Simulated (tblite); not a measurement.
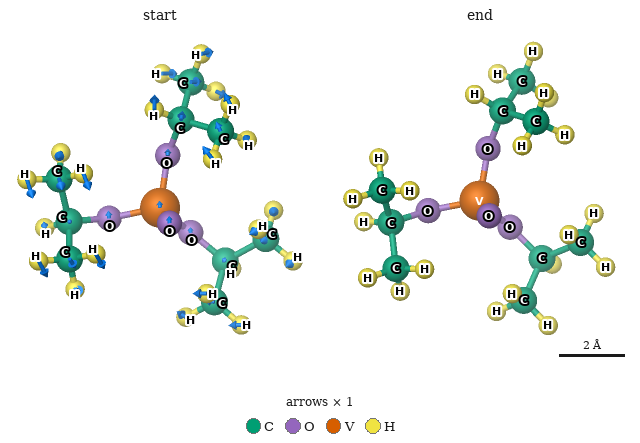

The structure of C9H21O4V before (left) and after (right) a relaxation, at one scale. The blue arrows give the displacements, at their true length.

A ball-and-stick model, seen at a tilt.

Computed with GFN2-xTB geometry optimisation, gas phase (tblite 0.8.0). 

Describe what moved and what it gained.

The energy falls by 5.66 kJ/mol in 142 geometry steps. The largest move after the best rigid fit is that of an H atom, 0.87 Å. Largest moves by element: H 0.87 Å, C 0.63 Å, O 0.24 Å, V 0.22 Å. Among the contacts that change: C–V 3.456 → 3.398 Å, C–C 1.554 → 1.534 Å, C–H 1.075 → 1.090 Å, C–C 1.524 → 1.534 Å. Among the angles between lasting bonds that change: V–O–C 145.0° → 149.4°. Among other motions, groups turn about O–V by about 20°.

Cost: the GFN2-xTB geometry optimisation behind this (35 atoms in its input) took 2.6 s on 2 threads of AMD EPYC 9R14, with a peak memory of 0.19 GiB. The host was shared with other jobs, which can slow a run.
